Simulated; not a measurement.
# Zn(0001) / 3 layers Tc(0001) / Zn(0001): conductance against the plane-wave cutoff

Aim: how far does the plane-wave cutoff move the conductance of Zn(0001) / 3 layers Tc(0001) / Zn(0001), and what does each rung cost?

Main program and level: unnamed code; plane-wave DFT, PBE, PAW files; ballistic transport by layer matching (Landauer), zero bias.

### 1. The structure

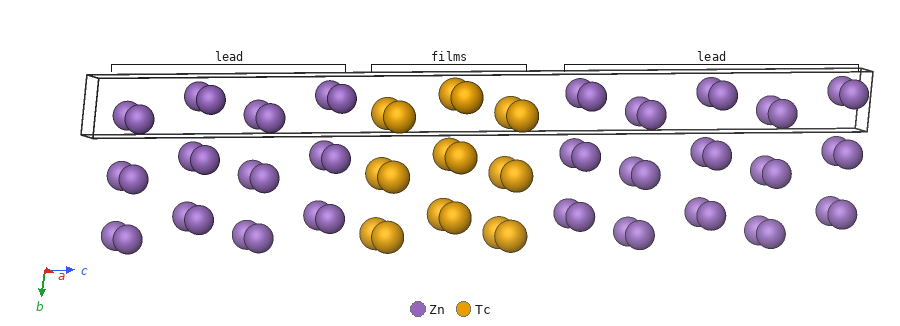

The cell as given, from the side, with the c axis across the page (zinc purple, technetium orange). 2×3×1 cells are drawn.

The cell holds 12 atoms: 9 Zn and 3 Tc. Cell: a = 2.665 Å, b = 2.665 Å, c = 29.235 Å, α = 90.0°, β = 90.0°, γ = 120.0°. It derives from Zn and Tc. Regions: lead, 9 atoms (9 Zn); films, 3 atoms (3 Tc). The structure is stacked along c, and the current runs across the ab planes.

Structure file:

```cif
data_structure
_symmetry_space_group_name_H-M 'P 1'
_symmetry_Int_Tables_number 1
_cell_length_a 2.6648
_cell_length_b 2.6648
_cell_length_c 29.2347
_cell_angle_alpha 90.000
_cell_angle_beta 90.000
_cell_angle_gamma 120.000
_cell_volume 179.79
loop_
_atom_site_label
_atom_site_type_symbol
_atom_site_fract_x
_atom_site_fract_y
_atom_site_fract_z
_atom_site_occupancy
Zn1 Zn 0.33333 0.66667 0.04230 1
Zn2 Zn 0.66667 0.33333 0.12690 1
Zn3 Zn 0.33333 0.66667 0.21151 1
Zn4 Zn 0.66667 0.33333 0.29611 1
Tc5 Tc 0.33333 0.66667 0.37817 1
Tc6 Tc 0.66667 0.33333 0.45770 1
Tc7 Tc 0.33333 0.66667 0.53722 1
Zn8 Zn 0.66667 0.33333 0.61929 1
Zn9 Zn 0.33333 0.66667 0.70389 1
Zn10 Zn 0.66667 0.33333 0.78849 1
Zn11 Zn 0.33333 0.66667 0.87310 1
Zn12 Zn 0.66667 0.33333 0.95770 1
```

### 2. Rung 1

This rung of a ladder sets the plane-wave cutoff to 150 eV, coarser than advised. Energies from -0.27 to 0.27 eV in steps of 0.036 eV cover the slope of the Fermi function at 300 K, so the program can form a conductance.

input.yaml

```yaml
crystal:
  lattice:
    - [2.6648, 0.0, 0.0]
    - [-1.3324, 2.307784496, 0.0]
    - [0.0, 0.0, 29.2347349827]
  atoms:
    - { symbol: Zn, position: [0.3333333333, 0.6666666667, 0.0423015636] }
    - { symbol: Zn, position: [0.6666666667, 0.3333333333, 0.1269046907] }
    - { symbol: Zn, position: [0.3333333333, 0.6666666667, 0.2115078178] }
    - { symbol: Zn, position: [0.6666666667, 0.3333333333, 0.2961109449] }
    - { symbol: Tc, position: [0.3333333333, 0.6666666667, 0.3781744845] }
    - { symbol: Tc, position: [0.6666666667, 0.3333333333, 0.4576984364] }
    - { symbol: Tc, position: [0.3333333333, 0.6666666667, 0.5372223884] }
    - { symbol: Zn, position: [0.6666666667, 0.3333333333, 0.619285928] }
    - { symbol: Zn, position: [0.3333333333, 0.6666666667, 0.7038890551] }
    - { symbol: Zn, position: [0.6666666667, 0.3333333333, 0.7884921822] }
    - { symbol: Zn, position: [0.3333333333, 0.6666666667, 0.8730953093] }
    - { symbol: Zn, position: [0.6666666667, 0.3333333333, 0.9576984364] }
kpoints:
  mp_grid: { grid: [14, 14, 1] }
hamiltonian:
  xc: pbe
scf:
  occupations: { method: fermi_dirac, width: 0.1 }
output:
  transmission:
    leads: [[0, 2]]
    kmesh: [20, 20]
    e_range: [-0.27, 0.27]
    de: 0.036
basis:
  ecutwfc: 150
```

Started as:

```
$ dft run input.yaml --threads 4 --pin off --max-ram 8192MiB --backend cpu --events-out ev --progress --plain --runs-dir out
```

Numbers of over 12 decimals in the logs are rounded to 6 here.

Log:

```text
Warning: basis.ecutwfc = 150 eV is below the records' recommended 500 eV, and the density's cutoff is lower with it unless basis.ecutrho_ratio is high enough to keep the records' density cutoff: compare with a run at a higher cutoff
Warning: basis.ecutrho_ratio 4 (ecutrho = 600 eV, dense FFT grid 12×12×120): the grid does not resolve the core-correction charge of Zn (measure 0.74 e/Å^2.5), Tc (0.17); warned from 0.08. The energy and each atom's force then go with where the atoms sit on the grid: [figures from the program's tests cut] If this deck is also warned that a cutoff or its ratio is below what is recommended, mend that before anything be [...]
Engine: dft, aarch64-unknown-linux-gnu
Pseudopotentials: kind: paw
Pseudopotential: Zn, paw, valence charge 12, recommended cutoff 420 eV (normal), Zn.paw
Pseudopotential: Tc, paw, valence charge 15, recommended cutoff 500 eV (normal), Tc.paw
Functional definition: PBE
  parameter kappa = 0.804
  parameter beta = 0.066725
  exchange = pbe_x(kappa = kappa, mu = beta*pi^2/3)
  correlation = pbe_c(beta = beta)
Crystal: 12 atoms, lattice volume = 179.787 Å³
Basis set: ecut = 150 eV, 785 PW (Γ)
Bands: 92, of which v1, the nominal top of the filled ones, is band 77 counted from 1 (76 counted from 0)
Symmetry: 12 space group operations
Space group: P-6m2 (ITA 187), of the structure as read, at distance tolerance 5.6e-5 Å
k-points: 24 of 196 (time reversal used)
Non-local potential: Zn, projectors of the file, l = 0: 2, l = 1: 2, l = 2: 3, l = 3: 1
Non-local potential: Tc, projectors of the file, l = 0: 3, l = 1: 3, l = 2: 2, l = 3: 2
PAW form: soft (Blöchl's): semilocal exchange-correlation on the pseudo side does not see the compensation charge
PAW one-centre angular grid: Zn, 590 points (default); XC on 64 Gauss nodes
PAW one-centre angular grid: Tc, 590 points (default); XC on 64 Gauss nodes
Initial density: superposition of atomic densities (chi_scale 0.1, normalization cell, long waves of neutral atoms (reshape's long-wave potential 13.52 eV rms, cloud 2.69 Å wide))
Initial wavefunctions: pseudopotential atomic-orbital guess
Functional: x = pbe(κ = 0.804, μ = 0.219515), c = pbe(β = 0.066725)
SCF iter   1: F=—  HF=-45732.084603 eV  |F-HF|=—  |Δ(HF+E_count)|=         —  Δρ=4.36e-1  dr2=2.18e2  ethr=3.10e-3  ⟨swp⟩=6.1  Hψ=8211  notcnv=0  defer=20
preconditioner: auto → LDOS  [metal: Δε(μ)=0.063 eV  Ē_g=8.960 eV  σ=0.100 eV  W_gap=0.16  n_scr=24 (ndim 8)  ℏωp=31.5 eV  f_vac=0.040  D(μ)=3.79/eV (n_scr^D=18)  β→1.0]
SCF iter   2: F=—  HF=-45642.534123 eV  |F-HF|=—  |Δ(HF+E_count)|=    8.96e1  Δρ=3.08e-1  dr2=1.41e2  ethr=3.10e-3  ⟨swp⟩=3.8  Hψ=6522  notcnv=0  defer=93
SCF iter   3: F=—  HF=-45579.546441 eV  |F-HF|=—  |Δ(HF+E_count)|=    6.30e1  Δρ=5.98e-2  dr2=3.80e0  ethr=3.10e-3  ⟨swp⟩=3.1  Hψ=6533  notcnv=0  defer=58
SCF iter   4: F=—  HF=-45578.294783 eV  |F-HF|=—  |Δ(HF+E_count)|=    1.25e0  Δρ=9.88e-3  dr2=8.14e-1  ethr=2.49e-3  ⟨swp⟩=2.1  Hψ=4412  notcnv=0  defer=55
SCF iter   5: F=—  HF=-45578.247227 eV  |F-HF|=—  |Δ(HF+E_count)|=   4.76e-2  Δρ=4.80e-3  dr2=3.75e-2  ethr=5.32e-4  ⟨swp⟩=1.0  Hψ=2545  notcnv=0  defer=55
SCF iter   6: F=—  HF=-45578.238002 eV  |F-HF|=—  |Δ(HF+E_count)|=   9.22e-3  Δρ=4.55e-4  dr2=1.17e-3  ethr=2.45e-5  ⟨swp⟩=2.0  Hψ=3441  notcnv=0  defer=55
SCF iter   7: F=—  HF=-45578.237757 eV  |F-HF|=—  |Δ(HF+E_count)|=   2.46e-4  Δρ=1.67e-4  dr2=4.00e-5  ethr=7.64e-7  ⟨swp⟩=2.0  Hψ=3262  notcnv=0  defer=55
SCF iter   8: F=—  HF=-45578.237746 eV  |F-HF|=—  |Δ(HF+E_count)|=   1.08e-5  Δρ=4.33e-5  dr2=5.23e-6  ethr=2.62e-8  ⟨swp⟩=2.0  Hψ=3729  notcnv=0  defer=55
SCF iter   9: F=—  HF=-45578.237745 eV  |F-HF|=—  |Δ(HF+E_count)|=   1.17e-6  Δρ=1.30e-5  dr2=2.44e-7  ethr=3.42e-9  ⟨swp⟩=2.1  Hψ=3411  notcnv=0  defer=55
SCF iter  10: F=-45578.237745 eV  HF=-45578.237745 eV  |F-HF|=3.03e-8  |Δ(HF+E_count)|=   6.89e-8  Δρ=1.88e-6  dr2=3.38e-8  ethr=6.54e-11  ⟨swp⟩=9.0  Hψ=6809  notcnv=0
SCF 1 converged in 10 iterations: F = -45578.237745 eV  dr2 = 3.38e-8
  greatest PAW one-centre occupation: 1.018 electrons in one spin orbital (limit 2), on the Zn atom at site 0 (counted from 0), in its partial waves of l = 2
transmission: 190 of 1892 steps passed
transmission: 379 of 1892 steps passed
[...]
transmission: 1892 of 1892 steps passed
SCF converged after 10 iterations
Free energy (F): -45578.237745 eV
Harris-Foulkes:  -45578.237745 eV  (|F-HF|=3.03e-8)
Internal energy: -45578.075771 eV  (E = F + TS)
E sigma→0 (E₀):  -45578.156758 eV
Entropy (-TS):   -0.161974 eV (-13.498 meV/atom)
Fermi energy:    13.887637 eV
--- Per-component energies (eV) ---
  E_band       = -572.625443
  E_kinetic    = 3397.525943
  E_local      = -21358.628058  (includes V_loc(G=0)·N_el)
  E_nonlocal   = 6172.927790
  E_hartree    = 8615.588453
  E_xc         = -2024.169559
  E_vxc        = -1446.306365  (∫ρ·V_xc dr)
  E_paw        = -26399.719395  (= ΣΔE_a)
  E_vpaw       = -4572.083815  (= ΣTr[D̂ρ^β])
  E_aug_tail   = 2.746345  (compensation charges beyond the density's cutoff)
  E_ewald      = -13984.347291
  E_smearing   = -0.161974  (= −TS)
  E_closure    = 0.000000  (closes the sum)
  Σ components = -45578.237745   (vs F -45578.237745, Δ=0.00e0)
--- Band table (eV; the first three rows and the last of 24) ---
  k-point 0: bands = [... 73 lower, 11.7218, 11.7218, 11.7882, 11.7882, 11.8717, 11.9184, 13.6384, 14.8804, ... 11 higher]
  k-point 1: bands = [... 73 lower, 11.4756, 11.7668, 11.8166, 11.8305, 12.0325, 12.0557, 13.4973, 14.5708, ... 11 higher]
  k-point 2: bands = [... 73 lower, 11.6150, 11.6744, 12.2900, 12.3530, 12.4153, 12.8776, 13.5034, 14.4581, ... 11 higher]
  k-point 23: bands = [... 73 lower, 13.9052, 14.0140, 14.1831, 14.3578, 14.4526, 15.1135, 15.3529, 15.4677, ... 11 higher]
--- Transmission ---
  basis      : 19 plane waves across, 43 finite elements along
  points     : 44, standing for a mesh of 20 x 20
  filling    : by the input's occupations and mesh, since the crystals that have channels conduct as metals do. If one of these is a semiconductor, that mesh has misplaced its level
  energies   : 16 from -0.270000 to 0.270000 eV about the Fermi level, 0.036000 eV apart; the leads are filled to 0.000000 eV, and channels, transmission and decay are at 0.018000 eV
  crystal 0  : Zn2, at the sites [0, 2], period 4.9467 Å, over 22.26 Å; its Hamiltonian steps by up to 26.4 meV: too much for a lead, lay more layers or, if its atoms are ordered, name the step of that order
    offset         : up to 0.0000 Å between an atom of the period and one for which it stands
    filled         : the energies don't show the level at which it is neutral, so that its conductances can be far off (widen output.transmission.e_range or lay more layers, and without a second SCF fill by fermi_dirac at their temperature on more k-points)
    channels       : 9.025000e-1 a spin
    conductance    : 1.1495e15 S/m² at 300 K; may be off by some 0.0 % by where its bands' edges are placed, 11.0 % from the k-mesh
    slowest decay  : 0.0038 /Å at (0.4000, 0.2000)
  junction   : crystal 0 to crystal 0, -0.70 to 23.59 Å
    transmission   : 3.109675e-1 a spin
    conductance    : 3.9215e14 S/m² at 300 K (3.8039e14 on every other point, 3.9209e14 on every other energy)
    error estimate : 0.0 % from the energy spacing and 0.0 % from band edges of the leads and from resonances (wavevectors taken as independent; lower de), 13.1 % from the k-mesh, 1.1 % from the steps of its leads' Hamiltonians or their offsets (lay more layers)
    resistance     : 1.6801e-3 Ω µm² beyond half of each lead's own
```

Run time: 12 s. Hardware: 4 threads of Arm Neoverse V1, shared host; peak memory 0.42 GiB; 39 s of CPU time.

The run finished; it serves as a test, and its numbers are not taken as the result.

### 3. Rung 2

This rung of a ladder sets the plane-wave cutoff to 200 eV, coarser than advised.

input.yaml: that of step 2 with these lines changed.

```diff
@@ -31,2 +31,2 @@
 basis:
-  ecutwfc: 150
+  ecutwfc: 200
```

Log:

```text
[...]
Crystal: 12 atoms, lattice volume = 179.787 Å³
Basis set: ecut = 200 eV, 1105 PW (Γ)
Bands: 92, of which v1, the nominal top of the filled ones, is band 77 counted from 1 (76 counted from 0)
Symmetry: 12 space group operations
[...]
k-points: 24 of 196 (time reversal used)
[...]
SCF iter   1: F=—  HF=-45966.241722 eV  |F-HF|=—  |Δ(HF+E_count)|=         —  Δρ=1.83e-1  dr2=2.78e2  ethr=3.10e-3  ⟨swp⟩=5.7  Hψ=7174  notcnv=0  defer=14
[...]
SCF iter  11: F=-45933.433329 eV  HF=-45933.433329 eV  |F-HF|=2.85e-8  |Δ(HF+E_count)|=   5.83e-9  Δρ=1.69e-6  dr2=2.99e-8  ethr=6.54e-11  ⟨swp⟩=8.5  Hψ=6710  notcnv=0
SCF 1 converged in 11 iterations: F = -45933.433329 eV  dr2 = 2.99e-8
[...]
transmission: 190 of 1892 steps passed
transmission: 379 of 1892 steps passed
[...]
transmission: 1892 of 1892 steps passed
SCF converged after 11 iterations
Free energy (F): -45933.433329 eV
[...]
Internal energy: -45933.210819 eV  (E = F + TS)
E sigma→0 (E₀):  -45933.322074 eV
Entropy (-TS):   -0.222510 eV (-18.542 meV/atom)
Fermi energy:    13.717064 eV
[...]
--- Band table (eV; the first three rows and the last of 24) ---
  k-point 0: bands = [... 73 lower, 12.4668, 12.4668, 12.8243, 12.8243, 13.5559, 13.5559, 13.7091, 14.7426, ... 11 higher]
  k-point 1: bands = [... 73 lower, 12.4980, 12.8221, 12.8961, 13.0889, 13.2007, 13.2294, 13.6616, 14.5342, ... 11 higher]
  k-point 2: bands = [... 73 lower, 12.2877, 12.4493, 12.7428, 13.0602, 13.0717, 13.5349, 13.5526, 14.3135, ... 11 higher]
  k-point 23: bands = [... 73 lower, 13.7900, 13.8243, 13.9885, 14.0902, 14.4594, 15.0653, 15.0930, 15.3173, ... 11 higher]
--- Transmission ---
  basis      : 31 plane waves across, 43 finite elements along
  points     : 44, standing for a mesh of 20 x 20
[...]
filled         : 95.6 meV over the level at which it is neutral
    channels       : 7.975000e-1 a spin
[...]
slowest decay  : 0.0348 /Å at (0.3000, 0.0500)
  junction   : crystal 0 to crystal 0, -0.70 to 23.59 Å
    transmission   : 5.154161e-1 a spin
[...]
resistance     : 5.8603e-4 Ω µm² beyond half of each lead's own
```

It took 16 s on 4 threads; peak memory 0.48 GiB; 50 s of CPU time.

The run finished; it serves as a test, and its numbers are not taken as the result.

### 4. Rung 3

This rung of a ladder sets the plane-wave cutoff to 250 eV, coarser than advised.

input.yaml: that of step 3 with these lines changed.

```diff
@@ -31,2 +31,2 @@
 basis:
-  ecutwfc: 200
+  ecutwfc: 250
```

Log:

```text
[...]
Crystal: 12 atoms, lattice volume = 179.787 Å³
Basis set: ecut = 250 eV, 1617 PW (Γ)
Bands: 92, of which v1, the nominal top of the filled ones, is band 77 counted from 1 (76 counted from 0)
Symmetry: 12 space group operations
[...]
k-points: 24 of 196 (time reversal used)
[...]
SCF iter   1: F=—  HF=-46048.565289 eV  |F-HF|=—  |Δ(HF+E_count)|=         —  Δρ=9.49e-2  dr2=6.91e2  ethr=3.10e-3  ⟨swp⟩=5.7  Hψ=7154  notcnv=0  defer=18
[...]
SCF iter  12: F=-46036.725357 eV  HF=-46036.725357 eV  |F-HF|=2.37e-8  |Δ(HF+E_count)|=   3.94e-9  Δρ=2.35e-6  dr2=2.09e-8  ethr=6.54e-11  ⟨swp⟩=8.8  Hψ=6594  notcnv=0
SCF 1 converged in 12 iterations: F = -46036.725357 eV  dr2 = 2.09e-8
[...]
transmission: 181 of 1804 steps passed
transmission: 361 of 1804 steps passed
[...]
transmission: 1804 of 1804 steps passed
SCF converged after 12 iterations
Free energy (F): -46036.725357 eV
[...]
Internal energy: -46036.525887 eV  (E = F + TS)
E sigma→0 (E₀):  -46036.625622 eV
Entropy (-TS):   -0.199470 eV (-16.622 meV/atom)
Fermi energy:    13.757240 eV
[...]
--- Band table (eV; the first three rows and the last of 24) ---
  k-point 0: bands = [... 73 lower, 12.1298, 12.2060, 12.2665, 12.2665, 12.6778, 12.6778, 13.8158, 14.7085, ... 11 higher]
  k-point 1: bands = [... 73 lower, 12.1104, 12.2486, 12.3026, 12.4350, 12.4372, 12.7277, 13.6788, 14.5195, ... 11 higher]
  k-point 2: bands = [... 73 lower, 11.9599, 12.0868, 12.4591, 12.7258, 12.8748, 13.1489, 13.4652, 14.3184, ... 11 higher]
  k-point 23: bands = [... 73 lower, 13.8034, 13.8640, 14.0913, 14.0927, 14.3977, 15.2337, 15.2376, 15.3655, ... 11 higher]
--- Transmission ---
  basis      : 31 plane waves across, 41 finite elements along
  points     : 44, standing for a mesh of 20 x 20
[...]
filled         : 10.6 meV over the level at which it is neutral
    channels       : 6.925000e-1 a spin
[...]
slowest decay  : 0.0308 /Å at (0.3500, 0.2000)
  junction   : crystal 0 to crystal 0, -0.70 to 23.59 Å
    transmission   : 3.433795e-1 a spin
[...]
resistance     : 1.0663e-3 Ω µm² beyond half of each lead's own
```

Run time: 18 s. Hardware: 4 threads; peak memory 0.53 GiB.

The run finished; it serves as a test, and its numbers are not taken as the result.

### 5. Rung 4

This rung of a ladder sets the plane-wave cutoff to 300 eV, coarser than advised.

input.yaml: that of step 4 with these lines changed.

```diff
@@ -31,2 +31,2 @@
 basis:
-  ecutwfc: 250
+  ecutwfc: 300
```

Log:

```text
[...]
Crystal: 12 atoms, lattice volume = 179.787 Å³
Basis set: ecut = 300 eV, 2147 PW (Γ)
Bands: 92, of which v1, the nominal top of the filled ones, is band 77 counted from 1 (76 counted from 0)
Symmetry: 12 space group operations
[...]
k-points: 24 of 196 (time reversal used)
[...]
SCF iter   1: F=—  HF=-46069.831194 eV  |F-HF|=—  |Δ(HF+E_count)|=         —  Δρ=8.40e-2  dr2=9.65e2  ethr=3.10e-3  ⟨swp⟩=5.6  Hψ=7274  notcnv=0  defer=23
[...]
SCF iter  12: F=-46059.626042 eV  HF=-46059.626042 eV  |F-HF|=8.95e-8  |Δ(HF+E_count)|=   1.01e-8  Δρ=6.43e-6  dr2=5.01e-8  ethr=6.54e-11  ⟨swp⟩=8.8  Hψ=6642  notcnv=0
SCF 1 converged in 12 iterations: F = -46059.626042 eV  dr2 = 5.01e-8
[...]
transmission: 178 of 1760 steps passed
transmission: 354 of 1760 steps passed
[...]
transmission: 1760 of 1760 steps passed
SCF converged after 12 iterations
Free energy (F): -46059.626042 eV
[...]
Internal energy: -46059.423391 eV  (E = F + TS)
E sigma→0 (E₀):  -46059.524716 eV
Entropy (-TS):   -0.202651 eV (-16.888 meV/atom)
Fermi energy:    13.734437 eV
[...]
--- Band table (eV; the first three rows and the last of 24) ---
  k-point 0: bands = [... 73 lower, 12.1271, 12.2538, 12.2597, 12.2597, 12.4841, 12.4841, 13.7738, 14.5106, ... 11 higher]
  k-point 1: bands = [... 73 lower, 12.1242, 12.2821, 12.3007, 12.3859, 12.4312, 12.6569, 13.6606, 14.3867, ... 11 higher]
  k-point 2: bands = [... 73 lower, 12.0363, 12.1511, 12.4567, 12.8036, 12.9091, 13.1774, 13.4725, 14.2088, ... 11 higher]
  k-point 23: bands = [... 73 lower, 13.7914, 13.8247, 14.0595, 14.0770, 14.3750, 15.1320, 15.1544, 15.3580, ... 11 higher]
--- Transmission ---
  basis      : 37 plane waves across, 40 finite elements along
  points     : 44, standing for a mesh of 20 x 20
[...]
filled         : 41.3 meV under the level at which it is neutral
    channels       : 7.525000e-1 a spin
[...]
slowest decay  : 0.0296 /Å at (0.3500, 0.0500)
  junction   : crystal 0 to crystal 0, -0.70 to 23.59 Å
    transmission   : 3.902853e-1 a spin
[...]
resistance     : 1.0095e-3 Ω µm² beyond half of each lead's own
```

Run time: 21 s. Hardware: 4 threads; peak memory 0.59 GiB; 79 s of CPU time.

The run finished; it serves as a test, and its numbers are not taken as the result.

### 6. Rung 5

This rung of a ladder sets the plane-wave cutoff to 360 eV, coarser than advised.

input.yaml: that of step 5 with these lines changed.

```diff
@@ -31,2 +31,2 @@
 basis:
-  ecutwfc: 300
+  ecutwfc: 360
```

Log:

```text
[...]
Crystal: 12 atoms, lattice volume = 179.787 Å³
Basis set: ecut = 360 eV, 2689 PW (Γ)
Bands: 92, of which v1, the nominal top of the filled ones, is band 77 counted from 1 (76 counted from 0)
Symmetry: 12 space group operations
[...]
k-points: 24 of 196 (time reversal used)
[...]
SCF iter   1: F=—  HF=-46074.570833 eV  |F-HF|=—  |Δ(HF+E_count)|=         —  Δρ=8.54e-2  dr2=1.06e3  ethr=3.10e-3  ⟨swp⟩=5.7  Hψ=7479  notcnv=0  defer=16
[...]
SCF iter  13: F=-46064.246186 eV  HF=-46064.246186 eV  |F-HF|=4.10e-8  |Δ(HF+E_count)|=   2.65e-9  Δρ=3.07e-6  dr2=3.11e-8  ethr=6.54e-11  ⟨swp⟩=9.0  Hψ=6666  notcnv=0
SCF 1 converged in 13 iterations: F = -46064.246186 eV  dr2 = 3.11e-8
[...]
transmission: 178 of 1760 steps passed
transmission: 353 of 1760 steps passed
[...]
transmission: 1760 of 1760 steps passed
SCF converged after 13 iterations
Free energy (F): -46064.246186 eV
[...]
Internal energy: -46064.041913 eV  (E = F + TS)
E sigma→0 (E₀):  -46064.144050 eV
Entropy (-TS):   -0.204274 eV (-17.023 meV/atom)
Fermi energy:    13.734301 eV
[...]
--- Band table (eV; the first three rows and the last of 24) ---
  k-point 0: bands = [... 73 lower, 12.1484, 12.2807, 12.3138, 12.3138, 12.5699, 12.5699, 13.7804, 14.5476, ... 11 higher]
  k-point 1: bands = [... 73 lower, 12.1360, 12.3173, 12.3220, 12.4492, 12.4739, 12.7312, 13.6686, 14.4051, ... 11 higher]
  k-point 2: bands = [... 73 lower, 12.0671, 12.1742, 12.4679, 12.8159, 12.9201, 13.2187, 13.4768, 14.2141, ... 11 higher]
  k-point 23: bands = [... 73 lower, 13.7898, 13.8254, 14.0610, 14.0699, 14.3724, 15.1336, 15.1536, 15.3413, ... 11 higher]
--- Transmission ---
  basis      : 43 plane waves across, 40 finite elements along
  points     : 44, standing for a mesh of 20 x 20
[...]
filled         : 56.7 meV under the level at which it is neutral
    channels       : 7.225000e-1 a spin
[...]
slowest decay  : 0.0275 /Å at (0.3500, 0.0500)
  junction   : crystal 0 to crystal 0, -0.70 to 23.59 Å
    transmission   : 3.632813e-1 a spin
[...]
resistance     : 1.1058e-3 Ω µm² beyond half of each lead's own
```

The job ended after 29 s (4 threads; peak memory 0.69 GiB).

The run finished; it serves as a test, and its numbers are not taken as the result.

(Part 1 of 2 ends here.)

[Logs are printed without paths, hosts, clocks, repeated set-up lines and the standing remarks that a program may print on its own settings, such as how far it seeks lower states.]

[Hosts, paths, dates, database ids (printed as entryN), source tags and the programs' standing remarks are cut or masked in the printed files.]
